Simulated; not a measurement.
## KLi$_{6}$Ca$_{6}$Bi: geometry relaxation (part 1 of 3)

System: KLi$_{6}$Ca$_{6}$Bi (R-3m, 14 atoms in the cell).
Method: DFT with r2SCAN, PAW plane waves, no spin polarisation.

The structure is a generated one, with these elements put on the sites of a known structure type; it need not be a known phase. Figures and captions count atoms from 1; the log counts them from 0 in places.

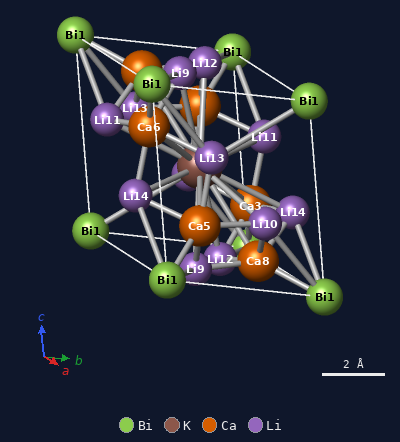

Fig. 1: The starting structure (ball-and-stick view of the cell of the calculation, seen slightly off an axis; atoms are numbered from 1 in the order of the input).

**Input file**
```yaml
crystal:
  lattice:
    - [4.978631, 2.874414, 2.876591]
    - [-4.978631, 2.874414, 2.876591]
    - [0.0, -5.748828, 2.876591]
  atoms:
    - { symbol: Bi, position: [0.0, 0.0, 0.0] }
    - { symbol: K, position: [0.5, 0.5, 0.5] }
    - { symbol: Ca, position: [0.2781, 0.9103, 0.2781] }
    - { symbol: Ca, position: [0.2781, 0.2781, 0.9103] }
    - { symbol: Ca, position: [0.9103, 0.2781, 0.2781] }
    - { symbol: Ca, position: [0.7219, 0.0897, 0.7219] }
    - { symbol: Ca, position: [0.0897, 0.7219, 0.7219] }
    - { symbol: Ca, position: [0.7219, 0.7219, 0.0897] }
    - { symbol: Li, position: [0.6549, 0.3451, 0.0] }
    - { symbol: Li, position: [0.0, 0.6549, 0.3451] }
    - { symbol: Li, position: [0.3451, 0.0, 0.6549] }
    - { symbol: Li, position: [0.3451, 0.6549, 0.0] }
    - { symbol: Li, position: [0.0, 0.3451, 0.6549] }
    - { symbol: Li, position: [0.6549, 0.0, 0.3451] }
  symmetry: { tolerance: 0.0003 }
kpoints:
  mp_grid: { grid: [4, 4, 4], shift: [0, 0, 0] }
magnetization:
  spin_polarized: false
scf:
  occupations: { method: gaussian, width: 0.0773 }
  lower_state_search: "off"
hamiltonian:
  pseudopotentials: { kind: paw }
  xc: r2scan
basis:
  ecutwfc: 500
  fft_grid_basis: typed
relax:
  max_steps: 40
  cell: { p_target: 0.0 }
output:
  forces: true
  stress: true
  eigenvalues: true
  bader: true
  populations: true
  elf: true
  write_potential: true
  volumetric_format: npy
  dos:
    e_range: [-12, 8]
    de: 0.05
    projected: { site_lists: { Bi: [Bi], Ca: [Ca], K: [K], Li: [Li] } }
checkpoint:
  read: saved_state
```

Launched with:
```bash
dft run input.yaml --threads 2 --pin off --max-ram 3584MiB --backend cpu --events-out ev --progress --plain --runs-dir out
```

**What the program printed**
```
Engine: dft, aarch64-unknown-linux-gnu
Pseudopotentials: kind: paw
Pseudopotential: Bi, paw, valence charge 15, recommended cutoff 500 eV (meta_gga), Bi.paw
Pseudopotential: K, paw, valence charge 9, recommended cutoff 500 eV (meta_gga), K.paw
Pseudopotential: Ca, paw, valence charge 10, recommended cutoff 500 eV (meta_gga), Ca.paw
Pseudopotential: Li, paw, valence charge 3, recommended cutoff 500 eV (meta_gga), Li.paw
Functional definition: r2SCAN
  parameter k0 = 0.174
  parameter k1 = 0.065
  parameter a1 = 4.9479
  exchange = r2scan_x(k0 = k0, k1 = k1, a1 = a1)
  correlation = r2scan_c
Crystal: 14 atoms, lattice volume = 246.995 Å³
Basis set: ecut = 500 eV, 6263 PW (Γ), exchange–correlation on 192×192×192 points (64 copies of the dense FFT grid, shifted against one another)
Bands: 65, of which v1, the nominal top of the filled ones, is band 51 counted from 1 (50 counted from 0)
Symmetry: 12 space group operations
Space group: R-3m (ITA 166), of the structure as read, at distance tolerance 1.9e-3 Å
k-points: 13 of 64
Non-local potential: Bi, projectors of the file, l = 0: 2, l = 1: 2, l = 2: 2, l = 3: 2
Non-local potential: K, projectors of the file, l = 0: 3, l = 1: 2, l = 2: 2
Non-local potential: Ca, projectors of the file, l = 0: 3, l = 1: 2, l = 2: 2
Non-local potential: Li, projectors of the file, l = 0: 3, l = 1: 2, l = 2: 1
PAW form: soft (Blöchl's): semilocal exchange-correlation on the pseudo side does not see the compensation charge
PAW frozen core: Bi, regenerated for the run's functional (the file was generated under x = pbe(κ = 0.804, μ = 0.2195149727645171), c = pbe(β = 0.06672455060314922))
PAW frozen core: K, regenerated for the run's functional (the file was generated under x = pbe(κ = 0.804, μ = 0.2195149727645171), c = pbe(β = 0.06672455060314922))
PAW frozen core: Ca, regenerated for the run's functional (the file was generated under x = pbe(κ = 0.804, μ = 0.2195149727645171), c = pbe(β = 0.06672455060314922))
PAW one-centre angular grid: Bi, 590 points (default); XC on 160 Gauss nodes
PAW one-centre angular grid: K, 302 points (default); XC on 160 Gauss nodes
PAW one-centre angular grid: Ca, 302 points (default); XC on 160 Gauss nodes
PAW one-centre angular grid: Li, 302 points (default); XC on 327 of its mesh's 2665 points in the sphere
Initial density: read from a saved state, or passed on in memory by an earlier SCF of this step, an earlier step, the calling program or the single point that the run made first
Initial wavefunctions: pseudopotential atomic-orbital guess
Functional: x = r2scan, c = r2scan; τ floored in thin density (d = 2e-4 eV/Å³)
iter 1 solved again at ethr=4.41e-6 eV; its pass at ethr=3.10e-3 eV (dr2=4.50e-3 eV) is discarded
SCF iter   1: F=-26087.961073 eV  HF=-26087.958109 eV  |F-HF|=2.96e-3  |Δ(HF+E_count)|=         —  Δρ=1.10e-3  dr2=2.05e-3  dr2_τ=5.21e-4  ethr=4.41e-6  ⟨swp⟩=2.9  Hψ=6321  notcnv=0
preconditioner: auto → Kerker (q_TF=auto, 2.354 Å⁻¹)  [metal: Δε(μ)=0.024 eV  Ē_g=3.122 eV  σ=0.077 eV  W_gap=0.17  n_scr=50 (ndim 8)  ℏωp=11.1 eV  f_vac=0.000  D(μ)=11.17/eV (n_scr^D=92)]
SCF iter   2: F=-26087.961513 eV  HF=-26087.960979 eV  |F-HF|=5.34e-4  |Δ(HF+E_count)|=   2.87e-3  Δρ=5.97e-4  dr2=7.37e-4  dr2_τ=1.61e-4  ethr=2.01e-6  ⟨swp⟩=2.0  Hψ=1096  notcnv=0
SCF iter   3: F=-26087.961690 eV  HF=-26087.961695 eV  |F-HF|=4.86e-6  |Δ(HF+E_count)|=   7.16e-4  Δρ=9.41e-5  dr2=4.68e-5  dr2_τ=1.86e-6  ethr=7.22e-7  ⟨swp⟩=3.0  Hψ=1512  notcnv=0
SCF iter   4: F=-26087.962039 eV  HF=-26087.962038 eV  |F-HF|=1.07e-6  |Δ(HF+E_count)|=   3.43e-4  Δρ=3.44e-5  dr2=4.01e-6  dr2_τ=6.53e-7  ethr=4.58e-8  ⟨swp⟩=2.0  Hψ=1045  notcnv=0
SCF iter   5: F=-26087.962041 eV  HF=-26087.962041 eV  |F-HF|=6.85e-8  |Δ(HF+E_count)|=   2.59e-6  Δρ=1.17e-5  dr2=5.70e-7  dr2_τ=1.75e-8  ethr=3.93e-9  ⟨swp⟩=2.0  Hψ=1045  notcnv=0
SCF iter   6: F=-26087.962041 eV  HF=-26087.962041 eV  |F-HF|=1.95e-8  |Δ(HF+E_count)|=   1.89e-7  Δρ=3.92e-6  dr2=4.81e-8  dr2_τ=3.30e-9  ethr=9.80e-11  ⟨swp⟩=11.2  Hψ=5525  notcnv=0
SCF 1 converged in 6 iterations: F = -26087.962041 eV  dr2 = 4.81e-8
  greatest PAW one-centre occupation: 0.999 electrons in one spin orbital (limit 2), on the Li atom at site 12 (counted from 0), in its partial waves of l = 0
relax step   1: F+E_penalty+E_count = -26087.96204096 eV  Δ(F+E_penalty+E_count) = +0.000e0 eV  max|allowed force component| = 2.121e0 eV/Å  Δτ_max = 0.0000 Å  P = +41.812 GPa  Ω = 246.995 Å³  (6 SCF iters, dr2 threshold 1.00e-7 eV, accepted)
Crystal: 14 atoms, lattice volume = 282.891 Å³
Basis set: ecut = 500 eV, 7157 PW (Γ), exchange–correlation on 192×192×192 points (64 copies of the dense FFT grid, shifted against one another)
Initial density: handed on by an earlier stage of this run
Initial wavefunctions: those handed on with the density
iter 1 solved again at ethr=2.51e-4 eV; its pass at ethr=3.10e-3 eV (dr2=2.56e-1 eV) is discarded
SCF iter   1: F=-26095.989558 eV  HF=-26093.998779 eV  |F-HF|=1.99e0  |Δ(HF+E_count)|=         —  Δρ=7.38e-3  dr2=2.57e-1  dr2_τ=2.69e0  ethr=2.51e-4  ⟨swp⟩=1.0  Hψ=4984  notcnv=0
preconditioner: auto → Kerker (q_TF=auto, 2.302 Å⁻¹)  [metal: Δε(μ)=0.050 eV  Ē_g=3.080 eV  σ=0.077 eV  W_gap=0.33  n_scr=50 (ndim 8)  ℏωp=10.4 eV  f_vac=0.000  D(μ)=9.84/eV (n_scr^D=80)]
SCF iter   2: F=-26096.129532 eV  HF=-26096.180533 eV  |F-HF|=5.10e-2  |Δ(HF+E_count)|=    2.18e0  Δρ=3.76e-3  dr2=8.82e-2  dr2_τ=1.81e-3  ethr=2.51e-4  ⟨swp⟩=2.2  Hψ=1667  notcnv=0
SCF iter   3: F=-26096.159311 eV  HF=-26096.164845 eV  |F-HF|=5.53e-3  |Δ(HF+E_count)|=   1.57e-2  Δρ=1.73e-3  dr2=1.46e-2  dr2_τ=1.76e-3  ethr=8.65e-5  ⟨swp⟩=2.8  Hψ=1533  notcnv=0
SCF iter   4: F=-26096.162151 eV  HF=-26096.164219 eV  |F-HF|=2.07e-3  |Δ(HF+E_count)|=   6.26e-4  Δρ=9.22e-4  dr2=4.90e-3  dr2_τ=1.35e-4  ethr=1.43e-5  ⟨swp⟩=2.0  Hψ=952  notcnv=0
SCF iter   5: F=-26096.163507 eV  HF=-26096.163777 eV  |F-HF|=2.70e-4  |Δ(HF+E_count)|=   4.42e-4  Δρ=2.67e-4  dr2=6.27e-4  dr2_τ=6.28e-6  ethr=4.81e-6  ⟨swp⟩=2.0  Hψ=1037  notcnv=0
SCF iter   6: F=-26096.164061 eV  HF=-26096.164064 eV  |F-HF|=2.79e-6  |Δ(HF+E_count)|=   2.87e-4  Δρ=6.39e-5  dr2=2.09e-5  dr2_τ=7.17e-7  ethr=6.15e-7  ⟨swp⟩=2.0  Hψ=1353  notcnv=0
SCF iter   7: F=-26096.164066 eV  HF=-26096.164066 eV  |F-HF|=6.69e-7  |Δ(HF+E_count)|=   2.30e-6  Δρ=2.50e-5  dr2=2.14e-6  dr2_τ=8.78e-8  ethr=2.05e-8  ⟨swp⟩=2.0  Hψ=1519  notcnv=0
SCF iter   8: F=-26096.164067 eV  HF=-26096.164067 eV  |F-HF|=9.83e-9  |Δ(HF+E_count)|=   9.99e-7  Δρ=8.63e-6  dr2=3.05e-7  dr2_τ=9.38e-9  ethr=1.37e-9  ⟨swp⟩=13.0  Hψ=7058  notcnv=0
SCF 2 converged in 8 iterations: F = -26096.164067 eV  dr2 = 3.05e-7
  Residual-converged pass: ⟨swp⟩=1.0  Hψ=897  notcnv=0  max |occ|·‖R‖ = 7.1e-9 eV (tolerance 1.0e-8 eV)  dr2=3.05e-7  dr2_τ=9.38e-9  dr2_onsite=1.48e-8  max |Δocc| = 1.8e-11
  greatest PAW one-centre occupation: 0.999 electrons in one spin orbital (limit 2), on the Li atom at site 13 (counted from 0), in its partial waves of l = 0
relax step   2: F+E_penalty+E_count = -26096.16406683 eV  Δ(F+E_penalty+E_count) = -8.202e0 eV  max|allowed force component| = 8.411e-1 eV/Å  Δτ_max = 0.0674 Å  P = +26.675 GPa  Ω = 282.891 Å³  energy of the carried Pulay correction = -5.435e-3 eV  (8 SCF iters, dr2 threshold 1.40e-6 eV, accepted)
[... from here on the SCF iterations and repeated set-up lines of each step are left out, up to the last step ...]
SCF 3 converged in 8 iterations: F = -26101.333907 eV  dr2 = 2.86e-7
relax step   3: F+E_penalty+E_count = -26101.33390688 eV  Δ(F+E_penalty+E_count) = -5.170e0 eV  max|allowed force component| = 6.308e-1 eV/Å  Δτ_max = 0.0375 Å  P = +18.406 GPa  Ω = 317.279 Å³  energy of the carried Pulay correction = -9.999e-3 eV  (8 SCF iters, dr2 threshold 1.40e-6 eV, accepted)
SCF 4 converged in 8 iterations: F = -26105.046922 eV  dr2 = 2.92e-7
relax step   4: F+E_penalty+E_count = -26105.04692207 eV  Δ(F+E_penalty+E_count) = -3.713e0 eV  max|allowed force component| = 5.236e-1 eV/Å  Δτ_max = 0.0473 Å  P = +12.508 GPa  Ω = 351.517 Å³  energy of the carried Pulay correction = -1.403e-2 eV  (8 SCF iters, dr2 threshold 1.40e-6 eV, accepted)
SCF 5 converged in 8 iterations: F = -26107.723225 eV  dr2 = 3.40e-7
relax step   5: F+E_penalty+E_count = -26107.72322510 eV  Δ(F+E_penalty+E_count) = -2.676e0 eV  max|allowed force component| = 4.554e-1 eV/Å  Δτ_max = 0.0577 Å  P = +8.256 GPa  Ω = 385.556 Å³  energy of the carried Pulay correction = -1.762e-2 eV  (8 SCF iters, dr2 threshold 1.40e-6 eV, accepted)
SCF 6 converged in 8 iterations: F = -26109.616876 eV  dr2 = 9.09e-7
relax step   6: F+E_penalty+E_count = -26109.61687572 eV  Δ(F+E_penalty+E_count) = -1.894e0 eV  max|allowed force component| = 4.095e-1 eV/Å  Δτ_max = 0.0667 Å  P = +5.156 GPa  Ω = 418.430 Å³  energy of the carried Pulay correction = -2.075e-2 eV  (8 SCF iters, dr2 threshold 1.40e-6 eV, accepted)
SCF 7 converged in 8 iterations: F = -26110.945473 eV  dr2 = 8.70e-7
relax step   7: F+E_penalty+E_count = -26110.94547280 eV  Δ(F+E_penalty+E_count) = -1.329e0 eV  max|allowed force component| = 4.330e-1 eV/Å  Δτ_max = 0.1237 Å  P = +3.593 GPa  Ω = 430.031 Å³  energy of the carried Pulay correction = -2.178e-2 eV  (8 SCF iters, dr2 threshold 1.40e-6 eV, accepted)
SCF 8 converged in 8 iterations: F = -26112.090788 eV  dr2 = 6.81e-7
relax step   8: F+E_penalty+E_count = -26112.09078834 eV  Δ(F+E_penalty+E_count) = -1.145e0 eV  max|allowed force component| = 4.362e-1 eV/Å  Δτ_max = 0.1251 Å  P = +1.767 GPa  Ω = 449.472 Å³  energy of the carried Pulay correction = -2.345e-2 eV  (8 SCF iters, dr2 threshold 1.40e-6 eV, accepted)
SCF 9 converged in 8 iterations: F = -26112.950748 eV  dr2 = 1.39e-6
relax step   9: F+E_penalty+E_count = -26112.95074764 eV  Δ(F+E_penalty+E_count) = -8.600e-1 eV  max|allowed force component| = 2.449e-1 eV/Å  Δτ_max = 0.1942 Å  P = +0.483 GPa  Ω = 460.986 Å³  energy of the carried Pulay correction = -2.439e-2 eV  (8 SCF iters, dr2 threshold 1.40e-6 eV, accepted)
SCF 10 converged in 8 iterations: F = -26113.176875 eV  dr2 = 5.08e-7
relax step  10: F+E_penalty+E_count = -26113.17687461 eV  Δ(F+E_penalty+E_count) = -2.261e-1 eV  max|allowed force component| = 2.143e-1 eV/Å  Δτ_max = 0.0928 Å  P = -0.586 GPa  Ω = 469.944 Å³  energy of the carried Pulay correction = -2.510e-2 eV  (8 SCF iters, dr2 threshold 1.40e-6 eV, accepted)
SCF 11 converged in 8 iterations: F = -26113.214492 eV  dr2 = 4.43e-7
relax step  11: F+E_penalty+E_count = -26113.21449227 eV  Δ(F+E_penalty+E_count) = -3.762e-2 eV  max|allowed force component| = 1.420e-1 eV/Å  Δτ_max = 0.1514 Å  P = +0.074 GPa  Ω = 451.799 Å³  energy of the carried Pulay correction = -2.364e-2 eV  (8 SCF iters, dr2 threshold 1.40e-6 eV, accepted)
SCF 12 converged in 7 iterations: F = -26113.271311 eV  dr2 = 1.15e-6
relax step  12: F+E_penalty+E_count = -26113.27131069 eV  Δ(F+E_penalty+E_count) = -5.682e-2 eV  max|allowed force component| = 4.067e-2 eV/Å  Δτ_max = 0.0509 Å  P = +0.142 GPa  Ω = 452.012 Å³  energy of the carried Pulay correction = -2.366e-2 eV  (7 SCF iters, dr2 threshold 1.26e-6 eV, accepted)
SCF 13 converged in 6 iterations: F = -26113.271257 eV  dr2 = 3.76e-7
relax step  13: F+E_penalty+E_count = -26113.27125684 eV  Δ(F+E_penalty+E_count) = +5.385e-5 eV  max|allowed force component| = 2.270e-2 eV/Å  Δτ_max = 0.0168 Å  P = +0.044 GPa  Ω = 450.769 Å³  energy of the carried Pulay correction = -2.355e-2 eV  (6 SCF iters, dr2 threshold 3.91e-7 eV, rejected (line search))
SCF 14 converged in 10 iterations: F = -26113.275419 eV  dr2 = 5.00e-11
relax step  14: F+E_penalty+E_count = -26113.27541922 eV  Δ(F+E_penalty+E_count) = -4.109e-3 eV  max|allowed force component| = 2.404e-3 eV/Å  Δτ_max = 0.0093 Å  P = +0.036 GPa  Ω = 452.977 Å³  energy of the carried Pulay correction = -2.374e-2 eV  (10 SCF iters, accepted)
SCF 15 converged in 10 iterations: F = -26113.738290 eV  dr2 = 1.15e-11
relax step  15: F+E_penalty+E_count = -26113.73829022 eV  Δ(F+E_penalty+E_count) = -4.629e-1 eV  max|allowed force component| = 5.411e-3 eV/Å  Δτ_max = 0.0000 Å  P = +1.205 GPa  Ω = 452.977 Å³  stress off target by 3.02e0 GPa  SCF on the basis re-selected at this cell (its energy is not comparable with the rows above)  (10 SCF iters)
SCF 16 converged in 7 iterations: F = -26113.868590 eV  dr2 = 6.23e-7
relax step  16: F+E_penalty+E_count = -26113.86859033 eV  Δ(F+E_penalty+E_count) = -1.303e-1 eV  max|allowed force component| = 1.489e-2 eV/Å  Δτ_max = 0.0218 Å  P = +0.973 GPa  Ω = 458.164 Å³  energy of the carried Pulay correction = -3.397e-4 eV  (7 SCF iters, dr2 threshold 1.40e-6 eV, accepted)
SCF 17 converged in 7 iterations: F = -26114.019131 eV  dr2 = 7.69e-7
relax step  17: F+E_penalty+E_count = -26114.01913087 eV  Δ(F+E_penalty+E_count) = -1.505e-1 eV  max|allowed force component| = 1.590e-2 eV/Å  Δτ_max = 0.0285 Å  P = +0.678 GPa  Ω = 465.290 Å³  energy of the carried Pulay correction = -8.214e-4 eV  (7 SCF iters, dr2 threshold 1.40e-6 eV, accepted)
SCF 18 converged in 7 iterations: F = -26114.139467 eV  dr2 = 6.56e-7
relax step  18: F+E_penalty+E_count = -26114.13946738 eV  Δ(F+E_penalty+E_count) = -1.203e-1 eV  max|allowed force component| = 2.717e-3 eV/Å  Δτ_max = 0.0215 Å  P = +0.293 GPa  Ω = 476.330 Å³  energy of the carried Pulay correction = -1.615e-3 eV  (7 SCF iters, dr2 threshold 1.40e-6 eV, accepted)
SCF 19 converged in 7 iterations: F = -26114.176299 eV  dr2 = 6.10e-7
relax step  19: F+E_penalty+E_count = -26114.17629879 eV  Δ(F+E_penalty+E_count) = -3.683e-2 eV  max|allowed force component| = 1.125e-2 eV/Å  Δτ_max = 0.0267 Å  P = +0.056 GPa  Ω = 484.148 Å³  energy of the carried Pulay correction = -2.199e-3 eV  (7 SCF iters, dr2 threshold 1.40e-6 eV, accepted)
SCF 20 converged in 8 iterations: F = -26114.176783 eV  dr2 = 4.62e-9
relax step  20: F+E_penalty+E_count = -26114.17678326 eV  Δ(F+E_penalty+E_count) = -4.845e-4 eV  max|allowed force component| = 6.624e-3 eV/Å  Δτ_max = 0.0050 Å  P = -0.010 GPa  Ω = 486.268 Å³  energy of the carried Pulay correction = -2.368e-3 eV  (8 SCF iters, dr2 threshold 2.62e-8 eV, accepted)
iter 1 solved again at ethr=7.36e-7 eV; its pass at ethr=3.10e-3 eV (dr2=7.51e-4 eV) is discarded
SCF iter   1: F=-26114.180247 eV  HF=-26114.175964 eV  |F-HF|=4.28e-3  |Δ(HF+E_count)|=         —  Δρ=2.65e-4  dr2=1.40e-5  dr2_τ=3.81e-5  ethr=7.36e-7  ⟨swp⟩=3.6  Hψ=7265  notcnv=0
preconditioner: auto → Kerker (q_TF=auto, 2.103 Å⁻¹)  [metal: Δε(μ)=0.019 eV  Ē_g=2.841 eV  σ=0.077 eV  W_gap=0.14  n_scr=80 (ndim 8)  ℏωp=7.9 eV  f_vac=0.000  D(μ)=8.83/eV (n_scr^D=56)]
SCF iter   2: F=-26114.180287 eV  HF=-26114.179065 eV  |F-HF|=1.22e-3  |Δ(HF+E_count)|=   3.10e-3  Δρ=1.35e-4  dr2=3.26e-6  dr2_τ=3.02e-5  ethr=1.38e-8  ⟨swp⟩=2.1  Hψ=1584  notcnv=0
SCF iter   3: F=-26114.180100 eV  HF=-26114.180089 eV  |F-HF|=1.15e-5  |Δ(HF+E_count)|=   1.02e-3  Δρ=1.40e-5  dr2=1.83e-7  dr2_τ=2.75e-7  ethr=3.20e-9  ⟨swp⟩=2.0  Hψ=1522  notcnv=0
SCF iter   4: F=-26114.180100 eV  HF=-26114.180100 eV  |F-HF|=1.74e-8  |Δ(HF+E_count)|=   1.18e-5  Δρ=1.71e-6  dr2=3.38e-8  dr2_τ=4.67e-10  ethr=1.79e-10  ⟨swp⟩=2.1  Hψ=1523  notcnv=0
SCF iter   5: F=-26114.180100 eV  HF=-26114.180100 eV  |F-HF|=1.52e-9  |Δ(HF+E_count)|=   2.74e-8  Δρ=5.77e-7  dr2=4.60e-9  dr2_τ=8.22e-11  ethr=3.31e-11  ⟨swp⟩=2.0  Hψ=1012  notcnv=0
SCF iter   6: F=-26114.180100 eV  HF=-26114.180100 eV  |F-HF|=2.15e-10  |Δ(HF+E_count)|=   2.55e-9  Δρ=1.84e-7  dr2=4.42e-10  dr2_τ=4.95e-12  ethr=4.51e-12  ⟨swp⟩=2.1  Hψ=1007  notcnv=0
SCF iter   7: F=-26114.180100 eV  HF=-26114.180100 eV  |F-HF|=7.28e-12  |Δ(HF+E_count)|=  3.42e-10  Δρ=7.91e-8  dr2=1.15e-10  dr2_τ=6.99e-13  ethr=1.00e-12  ⟨swp⟩=12.8  Hψ=4694  notcnv=0
SCF 21 converged in 7 iterations: F = -26114.180100 eV  dr2 = 1.15e-10
relax step  21: F+E_penalty+E_count = -26114.18010043 eV  Δ(F+E_penalty+E_count) = -3.317e-3 eV  max|allowed force component| = 6.567e-3 eV/Å  Δτ_max = 0.0000 Å  P = -0.010 GPa  Ω = 486.268 Å³  stress off target by 1.21e-2 GPa  SCF on the basis re-selected at this cell (its energy is not comparable with the rows above)  (7 SCF iters)
```

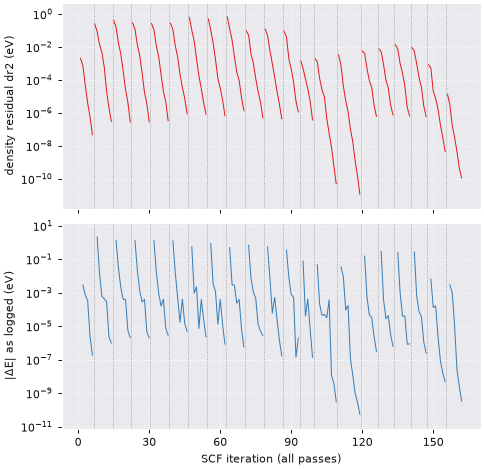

Fig. 2: Convergence of the self-consistent field: density residual dr2 and size of the energy change against the SCF iteration. The dotted lines part the SCF passes of the relaxation: geometry steps, rejected trials and re-solves on a re-selected basis. The 21 passes take 6 to 10 iterations each, 162 in all.

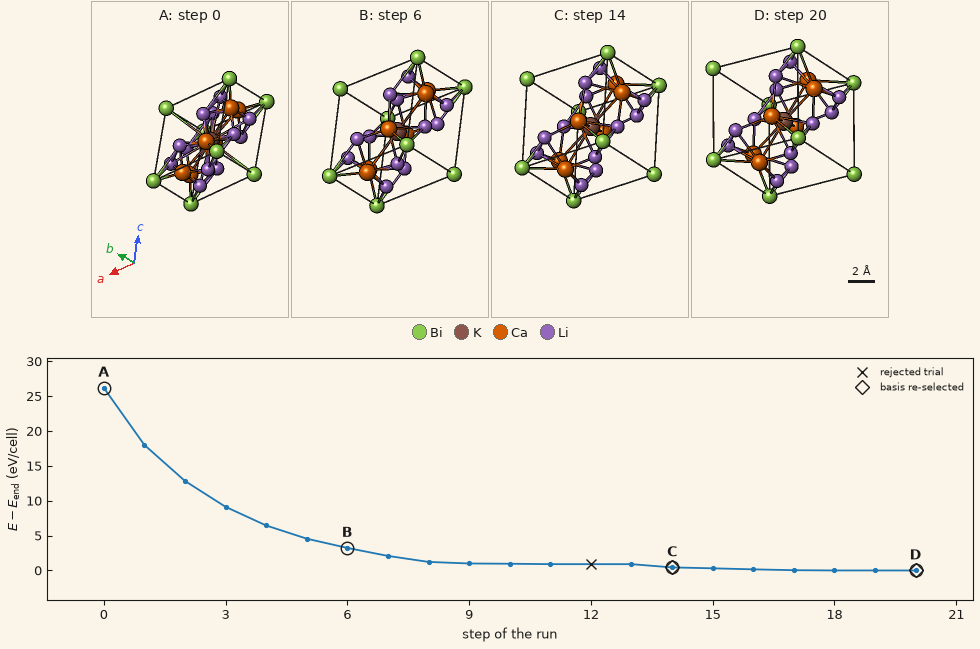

Fig. 3: Frames of the relaxation (ball-and-stick view of the cell of the calculation, seen at an oblique angle) above the curves, on which the letters mark them (the first geometry is step 0 here and step 1 in the log).

Cost: the run behind this (14 atoms in its input) took 11 min (wall time) on 2 threads of Arm Neoverse V2. The host was shared with other jobs. The program was a development build.
